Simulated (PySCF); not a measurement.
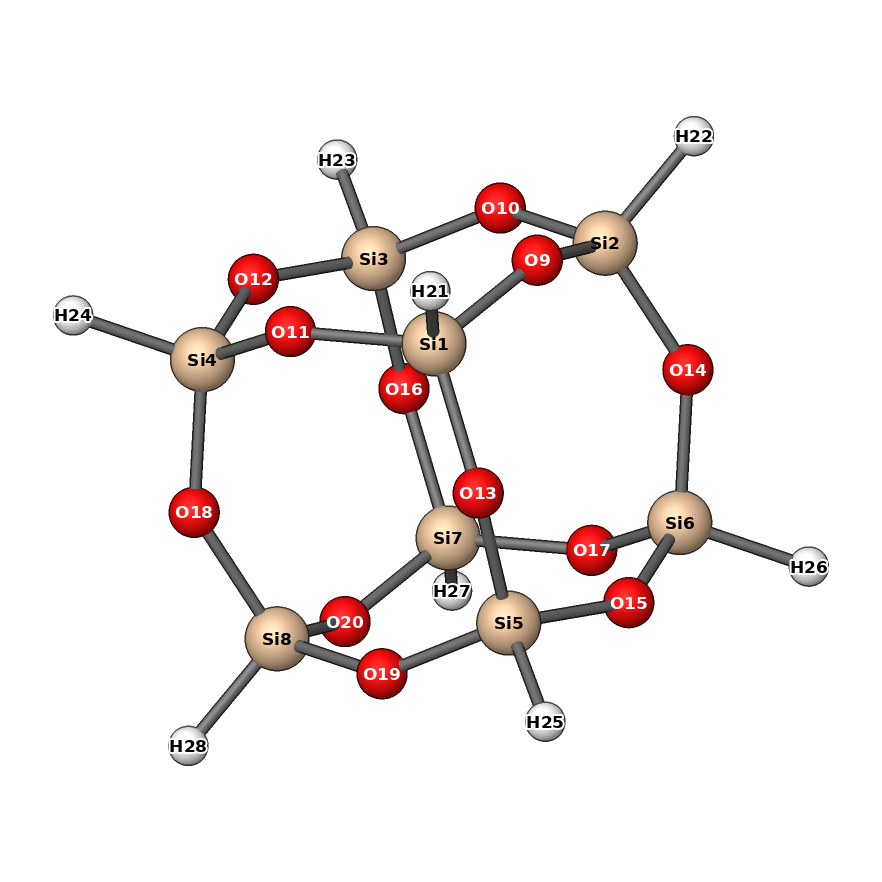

The questions are on Hirshfeld charges. The computed structure is the end point of a GFN2-xTB optimisation. No frequency run is at hand to confirm it as a minimum. Properties computed with ωB97X-D/6-31G*, gas phase (PySCF 2.14.0).

Give the Hirshfeld charges atom by atom.

```csv
atom,value (e)
Si1,0.52
Si2,0.52
Si3,0.52
Si4,0.52
Si5,0.52
Si6,0.52
Si7,0.52
Si8,0.52
O9,−0.30
O10,−0.30
O11,−0.30
O12,−0.30
O13,−0.30
O14,−0.30
O15,−0.30
O16,−0.30
O17,−0.30
O18,−0.30
O19,−0.30
O20,−0.30
H21,−0.07
H22,−0.07
H23,−0.07
H24,−0.07
H25,−0.07
H26,−0.07
H27,−0.07
H28,−0.07
```

The geometry is semi-empirical. Around Si such bond lengths and angles can be off by a tenth of an ångström or more and by several degrees, and values that hang on the shape move with them.

The PySCF run behind this (28 atoms in its input) took 53 s on 2 threads of Intel Xeon 6975P-C, with a peak memory of 1.5 GiB. The host was shared with other jobs, which can slow a run.
